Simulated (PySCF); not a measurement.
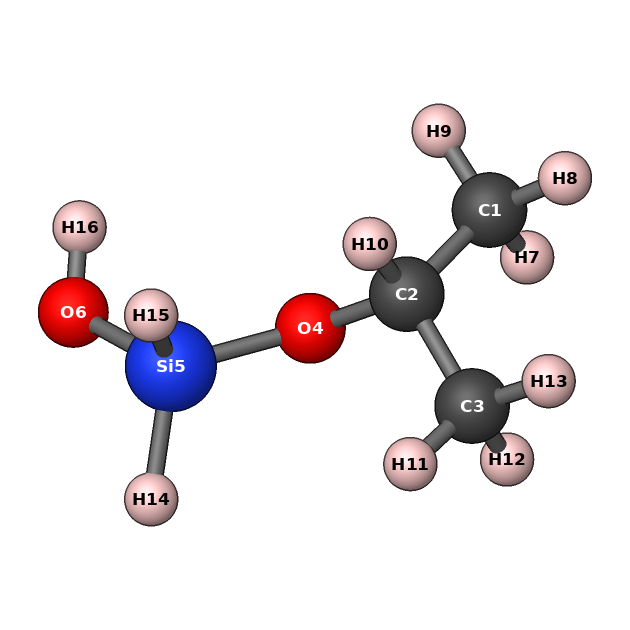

Computed geometry: PBE0-D3(BJ)/def2-SVP optimisation. No frequency run is at hand to confirm it as a minimum. Level of theory: GIAO CAM-B3LYP/pcSseg-1 NMR shielding, non-relativistic, gas phase (PySCF 2.14.0). Principal shieldings σ11 ≤ σ22 ≤ σ33, span Ω = σ33 − σ11, skew κ = 3(σiso − σ22)/Ω.

Give the shielding tensors of the Si atoms.

| atom | σ11 | σ22 | σ33 | σiso | Ω | κ |
| --- | --- | --- | --- | --- | --- | --- |
| Si5 | 353.2 | 356.6 | 398.3 | 369.4 | 45.2 | 0.85 |

Shieldings and span in ppm.

Run time: the CAM-B3LYP/pcSseg-1 NMR shielding run behind this (16 atoms in its input) needed 18 s on one thread (processor not recorded).
